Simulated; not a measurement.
## SnH$_{2}$Cl$_{4}$: molecular dynamics (part 1 of 3)

The run: molecular dynamics of SnH$_{2}$Cl$_{4}$. Method and program: RKS B3LYP-D4/def2-SVP.

It belongs to a series of runs on one base structure; here: dynamics from the highest image of the converged band. Figures and captions count atoms from 1; the log counts them from 0 in places.

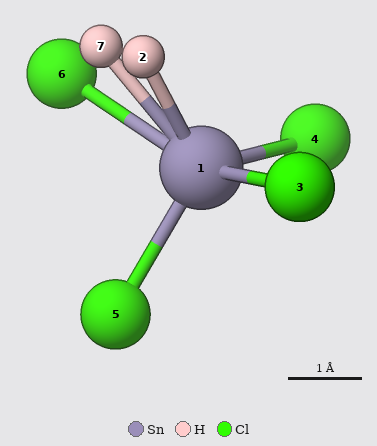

Fig. 1: The starting structure (ball-and-stick view, seen at an oblique angle; atoms are numbered from 1 in the order of the input). Sticks mark near contacts.

## The input
```yaml
crystal:
  periodic: [false, false, false]
  atoms:
    - { symbol: Sn, position_ang: [-0.307233, 1.0e-06, -0.082089] }
    - { symbol: H, position_ang: [-0.008715, -1.0e-06, 1.852778] }
    - { symbol: Cl, position_ang: [2.050284, 0.0, -0.290328] }
    - { symbol: Cl, position_ang: [-0.921148, 1.997656, -1.131246] }
    - { symbol: Cl, position_ang: [-0.921148, -1.997655, -1.131244] }
    - { symbol: Cl, position_ang: [-2.517593, 0.0, 1.428395] }
    - { symbol: H, position_ang: [-0.979545, -1.0e-06, 1.982332] }
basis:
  gaussian: { orbitals: def2-SVP }
hamiltonian:
  xc: b3lyp
  dispersion: d4
md:
  timestep: 0.5
  n_steps: 200
  ensemble: nve
  temperature: 300.0
  initial_velocities: maxwell_boltzmann
  seed: 5228
```

Run on 4 threads of Arm Neoverse V1, 24 GiB of memory available, shared host.

Command:
```bash
dft run input.yaml --threads 4 --pin off --max-ram 5120MiB --backend cpu --events-out ev --progress --plain --runs-dir out
```

## The program's output
```
Engine: dft, aarch64-unknown-linux-gnu
Functional definition: B3LYP
  parameter a0 = 0.2
  parameter ax = 0.72
  parameter ac = 0.81
  exchange = (1 - a0 - ax)*slater_x + ax*b88_x + a0*exact_x
  correlation = (1 - ac)*vwn_rpa_c + ac*lyp_c
1157 factors; integrals over basis functions are off by at most 4.2e-4 eV
mean field evaluation 1: about -55942.5010 eV, gradient 2.5e1 eV
mean field evaluation 2: about -55940.0671 eV, gradient 4.0e1 eV
mean field evaluation 4: about -55944.3078 eV, gradient 1.1e0 eV
mean field evaluation 8: about -55944.3146 eV, gradient 9.3e-3 eV
mean field -55944.31457307 eV, -2055.9156401420 hartree, gradient 6.9e-5 eV, S^2 0.000000; 0 other end points of the search recorded, 0 dependent functions left out
the calculation of the forces begins
reference -55944.31482885 eV, -2055.9156495417 hartree; 46, 46 occupied and 62, 62 virtual orbitals, 1157 factors
md step     0: t =     0.00 fs  T =   300.0 K  F+E_penalty+E_count = -55944.78109006 eV  E_kin = 0.193890 eV  conserved = -55944.58720006 eV  (26 SCF iters)
these checks for a lower state are left out or cut short: starts, cluster_reference, orbital_swaps, neighbouring_geometries, increment
1157 factors; integrals over basis functions are off by at most 4.2e-4 eV
mean field evaluation 16: about -55944.3093 eV, gradient 5.5e-1 eV
mean field -55944.31380984 eV, -2055.9156120938 hartree, gradient 1.4e-5 eV, S^2 0.000000; 0 other end points of the search recorded, 0 dependent functions left out
the calculation of the forces begins
reference -55944.31406538 eV, -2055.9156214848 hartree; 46, 46 occupied and 62, 62 virtual orbitals, 1157 factors
md step     1: t =     0.50 fs  T =   299.3 K  F+E_penalty+E_count = -55944.78065462 eV  E_kin = 0.193454 eV  conserved = -55944.58720070 eV  (29 SCF iters, 3 dispersion substeps)
[... from here on the SCF iterations and repeated set-up lines of each step are left out, up to the last step ...]
md step     2: t =     1.00 fs  T =   297.3 K  F+E_penalty+E_count = -55944.77936205 eV  E_kin = 0.192164 eV  conserved = -55944.58719791 eV  (29 SCF iters, 3 dispersion substeps)
md step     3: t =     1.50 fs  T =   294.1 K  F+E_penalty+E_count = -55944.77726667 eV  E_kin = 0.190075 eV  conserved = -55944.58719168 eV  (29 SCF iters, 3 dispersion substeps)
md step     4: t =     2.00 fs  T =   289.8 K  F+E_penalty+E_count = -55944.77447547 eV  E_kin = 0.187293 eV  conserved = -55944.58718227 eV  (29 SCF iters, 3 dispersion substeps)
md step     5: t =     2.50 fs  T =   284.7 K  F+E_penalty+E_count = -55944.77114403 eV  E_kin = 0.183974 eV  conserved = -55944.58717034 eV  (29 SCF iters, 3 dispersion substeps)
md step     6: t =     3.00 fs  T =   279.0 K  F+E_penalty+E_count = -55944.76746922 eV  E_kin = 0.180313 eV  conserved = -55944.58715653 eV  (29 SCF iters, 3 dispersion substeps)
md step     7: t =     3.50 fs  T =   273.2 K  F+E_penalty+E_count = -55944.76367973 eV  E_kin = 0.176538 eV  conserved = -55944.58714127 eV  (29 SCF iters, 3 dispersion substeps)
md step     8: t =     4.00 fs  T =   267.5 K  F+E_penalty+E_count = -55944.76002558 eV  E_kin = 0.172900 eV  conserved = -55944.58712530 eV  (29 SCF iters, 3 dispersion substeps)
md step     9: t =     4.50 fs  T =   262.5 K  F+E_penalty+E_count = -55944.75676591 eV  E_kin = 0.169656 eV  conserved = -55944.58710948 eV  (29 SCF iters, 3 dispersion substeps)
md step    10: t =     5.00 fs  T =   258.5 K  F+E_penalty+E_count = -55944.75415683 eV  E_kin = 0.167062 eV  conserved = -55944.58709449 eV  (24 SCF iters, 3 dispersion substeps)
md step    11: t =     5.50 fs  T =   255.9 K  F+E_penalty+E_count = -55944.75244071 eV  E_kin = 0.165360 eV  conserved = -55944.58708089 eV  (24 SCF iters, 3 dispersion substeps)
md step    12: t =     6.00 fs  T =   254.9 K  F+E_penalty+E_count = -55944.75183726 eV  E_kin = 0.164769 eV  conserved = -55944.58706867 eV  (25 SCF iters, 3 dispersion substeps)
md step    13: t =     6.50 fs  T =   256.0 K  F+E_penalty+E_count = -55944.75253953 eV  E_kin = 0.165481 eV  conserved = -55944.58705869 eV  (25 SCF iters, 3 dispersion substeps)
md step    14: t =     7.00 fs  T =   259.4 K  F+E_penalty+E_count = -55944.75470984 eV  E_kin = 0.167659 eV  conserved = -55944.58705052 eV  (25 SCF iters, 3 dispersion substeps)
md step    15: t =     7.50 fs  T =   265.3 K  F+E_penalty+E_count = -55944.75848303 eV  E_kin = 0.171439 eV  conserved = -55944.58704384 eV  (27 SCF iters, 3 dispersion substeps)
md step    16: t =     8.00 fs  T =   273.8 K  F+E_penalty+E_count = -55944.76397084 eV  E_kin = 0.176933 eV  conserved = -55944.58703826 eV  (28 SCF iters, 3 dispersion substeps)
md step    17: t =     8.50 fs  T =   285.1 K  F+E_penalty+E_count = -55944.77126861 eV  E_kin = 0.184235 eV  conserved = -55944.58703347 eV  (28 SCF iters, 3 dispersion substeps)
md step    18: t =     9.00 fs  T =   299.3 K  F+E_penalty+E_count = -55944.78046152 eV  E_kin = 0.193432 eV  conserved = -55944.58702908 eV  (27 SCF iters, 3 dispersion substeps)
md step    19: t =     9.50 fs  T =   316.6 K  F+E_penalty+E_count = -55944.79162967 eV  E_kin = 0.204604 eV  conserved = -55944.58702536 eV  (28 SCF iters, 3 dispersion substeps)
md step    20: t =    10.00 fs  T =   337.0 K  F+E_penalty+E_count = -55944.80484769 eV  E_kin = 0.217825 eV  conserved = -55944.58702263 eV  (28 SCF iters, 3 dispersion substeps)
md step    21: t =    10.50 fs  T =   360.8 K  F+E_penalty+E_count = -55944.82017990 eV  E_kin = 0.233158 eV  conserved = -55944.58702173 eV  (28 SCF iters, 3 dispersion substeps)
md step    22: t =    11.00 fs  T =   387.8 K  F+E_penalty+E_count = -55944.83766931 eV  E_kin = 0.250646 eV  conserved = -55944.58702371 eV  (28 SCF iters, 3 dispersion substeps)
md step    23: t =    11.50 fs  T =   418.2 K  F+E_penalty+E_count = -55944.85732383 eV  E_kin = 0.270294 eV  conserved = -55944.58702952 eV  (28 SCF iters, 3 dispersion substeps)
md step    24: t =    12.00 fs  T =   451.9 K  F+E_penalty+E_count = -55944.87910534 eV  E_kin = 0.292066 eV  conserved = -55944.58703965 eV  (28 SCF iters, 3 dispersion substeps)
md step    25: t =    12.50 fs  T =   488.7 K  F+E_penalty+E_count = -55944.90292791 eV  E_kin = 0.315875 eV  conserved = -55944.58705288 eV  (28 SCF iters, 3 dispersion substeps)
md step    26: t =    13.00 fs  T =   528.6 K  F+E_penalty+E_count = -55944.92867482 eV  E_kin = 0.341608 eV  conserved = -55944.58706695 eV  (28 SCF iters, 3 dispersion substeps)
md step    27: t =    13.50 fs  T =   571.2 K  F+E_penalty+E_count = -55944.95623127 eV  E_kin = 0.369152 eV  conserved = -55944.58707903 eV  (28 SCF iters, 3 dispersion substeps)
md step    28: t =    14.00 fs  T =   616.5 K  F+E_penalty+E_count = -55944.98552132 eV  E_kin = 0.398434 eV  conserved = -55944.58708731 eV  (28 SCF iters, 3 dispersion substeps)
md step    29: t =    14.50 fs  T =   664.4 K  F+E_penalty+E_count = -55945.01652419 eV  E_kin = 0.429430 eV  conserved = -55944.58709370 eV  (28 SCF iters, 3 dispersion substeps)
md step    30: t =    15.00 fs  T =   715.1 K  F+E_penalty+E_count = -55945.04924126 eV  E_kin = 0.462138 eV  conserved = -55944.58710326 eV  (28 SCF iters, 3 dispersion substeps)
md step    31: t =    15.50 fs  T =   768.2 K  F+E_penalty+E_count = -55945.08361449 eV  E_kin = 0.496492 eV  conserved = -55944.58712223 eV  (28 SCF iters, 3 dispersion substeps)
md step    32: t =    16.00 fs  T =   823.6 K  F+E_penalty+E_count = -55945.11943455 eV  E_kin = 0.532281 eV  conserved = -55944.58715396 eV  (28 SCF iters, 3 dispersion substeps)
md step    33: t =    16.50 fs  T =   880.6 K  F+E_penalty+E_count = -55945.15630701 eV  E_kin = 0.569112 eV  conserved = -55944.58719485 eV  (28 SCF iters, 3 dispersion substeps)
md step    34: t =    17.00 fs  T =   938.4 K  F+E_penalty+E_count = -55945.19372555 eV  E_kin = 0.606490 eV  conserved = -55944.58723587 eV  (28 SCF iters, 3 dispersion substeps)
md step    35: t =    17.50 fs  T =   996.4 K  F+E_penalty+E_count = -55945.23120971 eV  E_kin = 0.643943 eV  conserved = -55944.58726703 eV  (28 SCF iters, 3 dispersion substeps)
md step    36: t =    18.00 fs  T =  1053.8 K  F+E_penalty+E_count = -55945.26838451 eV  E_kin = 0.681100 eV  conserved = -55944.58728422 eV  (28 SCF iters, 3 dispersion substeps)
md step    37: t =    18.50 fs  T =  1110.4 K  F+E_penalty+E_count = -55945.30491856 eV  E_kin = 0.717629 eV  conserved = -55944.58728995 eV  (28 SCF iters, 3 dispersion substeps)
md step    38: t =    19.00 fs  T =  1165.3 K  F+E_penalty+E_count = -55945.34044119 eV  E_kin = 0.753151 eV  conserved = -55944.58729018 eV  (27 SCF iters, 3 dispersion substeps)
md step    39: t =    19.50 fs  T =  1218.2 K  F+E_penalty+E_count = -55945.37458931 eV  E_kin = 0.787298 eV  conserved = -55944.58729133 eV  (28 SCF iters, 3 dispersion substeps)
md step    40: t =    20.00 fs  T =  1268.4 K  F+E_penalty+E_count = -55945.40708836 eV  E_kin = 0.819789 eV  conserved = -55944.58729936 eV  (28 SCF iters, 3 dispersion substeps)
md step    41: t =    20.50 fs  T =  1315.8 K  F+E_penalty+E_count = -55945.43772256 eV  E_kin = 0.850408 eV  conserved = -55944.58731432 eV  (28 SCF iters, 3 dispersion substeps)
md step    42: t =    21.00 fs  T =  1360.0 K  F+E_penalty+E_count = -55945.46627434 eV  E_kin = 0.878944 eV  conserved = -55944.58733041 eV  (28 SCF iters, 3 dispersion substeps)
md step    43: t =    21.50 fs  T =  1400.6 K  F+E_penalty+E_count = -55945.49254963 eV  E_kin = 0.905211 eV  conserved = -55944.58733854 eV  (28 SCF iters, 3 dispersion substeps)
md step    44: t =    22.00 fs  T =  1437.7 K  F+E_penalty+E_count = -55945.51648724 eV  E_kin = 0.929159 eV  conserved = -55944.58732811 eV  (28 SCF iters, 3 dispersion substeps)
md step    45: t =    22.50 fs  T =  1471.4 K  F+E_penalty+E_count = -55945.53827205 eV  E_kin = 0.950971 eV  conserved = -55944.58730080 eV  (28 SCF iters, 3 dispersion substeps)
md step    46: t =    23.00 fs  T =  1502.5 K  F+E_penalty+E_count = -55945.55831975 eV  E_kin = 0.971052 eV  conserved = -55944.58726753 eV  (29 SCF iters, 3 dispersion substeps)
md step    47: t =    23.50 fs  T =  1531.6 K  F+E_penalty+E_count = -55945.57711633 eV  E_kin = 0.989873 eV  conserved = -55944.58724364 eV  (29 SCF iters, 3 dispersion substeps)
md step    48: t =    24.00 fs  T =  1559.3 K  F+E_penalty+E_count = -55945.59499415 eV  E_kin = 1.007756 eV  conserved = -55944.58723767 eV  (28 SCF iters, 3 dispersion substeps)
md step    49: t =    24.50 fs  T =  1585.6 K  F+E_penalty+E_count = -55945.61200688 eV  E_kin = 1.024762 eV  conserved = -55944.58724531 eV  (29 SCF iters, 3 dispersion substeps)
md step    50: t =    25.00 fs  T =  1610.3 K  F+E_penalty+E_count = -55945.62799561 eV  E_kin = 1.040742 eV  conserved = -55944.58725399 eV  (29 SCF iters, 3 dispersion substeps)
md step    51: t =    25.50 fs  T =  1633.2 K  F+E_penalty+E_count = -55945.64278885 eV  E_kin = 1.055538 eV  conserved = -55944.58725038 eV  (29 SCF iters, 3 dispersion substeps)
md step    52: t =    26.00 fs  T =  1654.3 K  F+E_penalty+E_count = -55945.65639934 eV  E_kin = 1.069169 eV  conserved = -55944.58723063 eV  (29 SCF iters, 3 dispersion substeps)
md step    53: t =    26.50 fs  T =  1674.0 K  F+E_penalty+E_count = -55945.66908642 eV  E_kin = 1.081885 eV  conserved = -55944.58720144 eV  (29 SCF iters, 3 dispersion substeps)
md step    54: t =    27.00 fs  T =  1692.8 K  F+E_penalty+E_count = -55945.68125987 eV  E_kin = 1.094085 eV  conserved = -55944.58717473 eV  (29 SCF iters, 3 dispersion substeps)
md step    55: t =    27.50 fs  T =  1711.5 K  F+E_penalty+E_count = -55945.69329564 eV  E_kin = 1.106134 eV  conserved = -55944.58716143 eV  (29 SCF iters, 3 dispersion substeps)
md step    56: t =    28.00 fs  T =  1730.2 K  F+E_penalty+E_count = -55945.70536965 eV  E_kin = 1.118204 eV  conserved = -55944.58716540 eV  (29 SCF iters, 3 dispersion substeps)
md step    57: t =    28.50 fs  T =  1748.8 K  F+E_penalty+E_count = -55945.71740035 eV  E_kin = 1.130220 eV  conserved = -55944.58718055 eV  (27 SCF iters, 3 dispersion substeps)
md step    58: t =    29.00 fs  T =  1766.9 K  F+E_penalty+E_count = -55945.72913534 eV  E_kin = 1.141940 eV  conserved = -55944.58719545 eV  (29 SCF iters, 3 dispersion substeps)
md step    59: t =    29.50 fs  T =  1784.2 K  F+E_penalty+E_count = -55945.74033070 eV  E_kin = 1.153132 eV  conserved = -55944.58719835 eV  (29 SCF iters, 3 dispersion substeps)
md step    60: t =    30.00 fs  T =  1800.6 K  F+E_penalty+E_count = -55945.75092986 eV  E_kin = 1.163745 eV  conserved = -55944.58718471 eV  (24 SCF iters, 3 dispersion substeps)
md step    61: t =    30.50 fs  T =  1816.4 K  F+E_penalty+E_count = -55945.76113191 eV  E_kin = 1.173971 eV  conserved = -55944.58716055 eV  (24 SCF iters, 3 dispersion substeps)
md step    62: t =    31.00 fs  T =  1832.2 K  F+E_penalty+E_count = -55945.77129209 eV  E_kin = 1.184151 eV  conserved = -55944.58714126 eV  (24 SCF iters, 3 dispersion substeps)
md step    63: t =    31.50 fs  T =  1848.3 K  F+E_penalty+E_count = -55945.78169627 eV  E_kin = 1.194557 eV  conserved = -55944.58713926 eV  (24 SCF iters, 3 dispersion substeps)
md step    64: t =    32.00 fs  T =  1864.8 K  F+E_penalty+E_count = -55945.79236800 eV  E_kin = 1.205212 eV  conserved = -55944.58715569 eV  (24 SCF iters, 3 dispersion substeps)
md step    65: t =    32.50 fs  T =  1881.3 K  F+E_penalty+E_count = -55945.80304974 eV  E_kin = 1.215870 eV  conserved = -55944.58717978 eV  (24 SCF iters, 3 dispersion substeps)
md step    66: t =    33.00 fs  T =  1897.2 K  F+E_penalty+E_count = -55945.81337288 eV  E_kin = 1.226178 eV  conserved = -55944.58719512 eV  (29 SCF iters, 3 dispersion substeps)
md step    67: t =    33.50 fs  T =  1912.3 K  F+E_penalty+E_count = -55945.82309696 eV  E_kin = 1.235904 eV  conserved = -55944.58719317 eV  (25 SCF iters, 3 dispersion substeps)
md step    68: t =    34.00 fs  T =  1926.5 K  F+E_penalty+E_count = -55945.83224657 eV  E_kin = 1.245071 eV  conserved = -55944.58717607 eV  (25 SCF iters, 3 dispersion substeps)
md step    69: t =    34.50 fs  T =  1940.2 K  F+E_penalty+E_count = -55945.84107547 eV  E_kin = 1.253920 eV  conserved = -55944.58715588 eV  (25 SCF iters, 3 dispersion substeps)
md step    70: t =    35.00 fs  T =  1953.8 K  F+E_penalty+E_count = -55945.84988925 eV  E_kin = 1.262744 eV  conserved = -55944.58714546 eV  (25 SCF iters, 3 dispersion substeps)
md step    71: t =    35.50 fs  T =  1967.7 K  F+E_penalty+E_count = -55945.85884754 eV  E_kin = 1.271696 eV  conserved = -55944.58715188 eV  (25 SCF iters, 3 dispersion substeps)
md step    72: t =    36.00 fs  T =  1981.6 K  F+E_penalty+E_count = -55945.86785462 eV  E_kin = 1.280682 eV  conserved = -55944.58717226 eV  (25 SCF iters, 3 dispersion substeps)
md step    73: t =    36.50 fs  T =  1995.1 K  F+E_penalty+E_count = -55945.87660058 eV  E_kin = 1.289405 eV  conserved = -55944.58719582 eV  (25 SCF iters, 3 dispersion substeps)
md step    74: t =    37.00 fs  T =  2007.6 K  F+E_penalty+E_count = -55945.88473017 eV  E_kin = 1.297521 eV  conserved = -55944.58720882 eV  (25 SCF iters, 3 dispersion substeps)
md step    75: t =    37.50 fs  T =  2018.9 K  F+E_penalty+E_count = -55945.89204767 eV  E_kin = 1.304844 eV  conserved = -55944.58720399 eV  (24 SCF iters, 3 dispersion substeps)
md step    76: t =    38.00 fs  T =  2029.2 K  F+E_penalty+E_count = -55945.89863045 eV  E_kin = 1.311446 eV  conserved = -55944.58718423 eV  (24 SCF iters, 3 dispersion substeps)
md step    77: t =    38.50 fs  T =  2038.7 K  F+E_penalty+E_count = -55945.90477454 eV  E_kin = 1.317610 eV  conserved = -55944.58716428 eV  (24 SCF iters, 3 dispersion substeps)
md step    78: t =    39.00 fs  T =  2048.0 K  F+E_penalty+E_count = -55945.91077997 eV  E_kin = 1.323621 eV  conserved = -55944.58715944 eV  (24 SCF iters, 3 dispersion substeps)
md step    79: t =    39.50 fs  T =  2057.2 K  F+E_penalty+E_count = -55945.91672299 eV  E_kin = 1.329549 eV  conserved = -55944.58717431 eV  (27 SCF iters, 3 dispersion substeps)
md step    80: t =    40.00 fs  T =  2065.9 K  F+E_penalty+E_count = -55945.92238164 eV  E_kin = 1.335181 eV  conserved = -55944.58720033 eV  (24 SCF iters, 3 dispersion substeps)
md step    81: t =    40.50 fs  T =  2073.6 K  F+E_penalty+E_count = -55945.92736720 eV  E_kin = 1.340146 eV  conserved = -55944.58722079 eV  (24 SCF iters, 3 dispersion substeps)
md step    82: t =    41.00 fs  T =  2079.8 K  F+E_penalty+E_count = -55945.93136991 eV  E_kin = 1.344146 eV  conserved = -55944.58722425 eV  (24 SCF iters, 3 dispersion substeps)
md step    83: t =    41.50 fs  T =  2084.4 K  F+E_penalty+E_count = -55945.93433840 eV  E_kin = 1.347128 eV  conserved = -55944.58721059 eV  (24 SCF iters, 3 dispersion substeps)
md step    84: t =    42.00 fs  T =  2087.7 K  F+E_penalty+E_count = -55945.93648435 eV  E_kin = 1.349294 eV  conserved = -55944.58719020 eV  (24 SCF iters, 3 dispersion substeps)
md step    85: t =    42.50 fs  T =  2090.3 K  F+E_penalty+E_count = -55945.93812696 eV  E_kin = 1.350951 eV  conserved = -55944.58717626 eV  (24 SCF iters, 3 dispersion substeps)
md step    86: t =    43.00 fs  T =  2092.4 K  F+E_penalty+E_count = -55945.93948718 eV  E_kin = 1.352309 eV  conserved = -55944.58717779 eV  (24 SCF iters, 3 dispersion substeps)
md step    87: t =    43.50 fs  T =  2094.0 K  F+E_penalty+E_count = -55945.94054832 eV  E_kin = 1.353354 eV  conserved = -55944.58719467 eV  (24 SCF iters, 3 dispersion substeps)
```

The B3LYP-D4/def2-SVP dynamics run behind this (7 atoms in its input) took 6.4 min (wall time) on 4 threads of Arm Neoverse V1. The machine was shared, and the program was a development build.
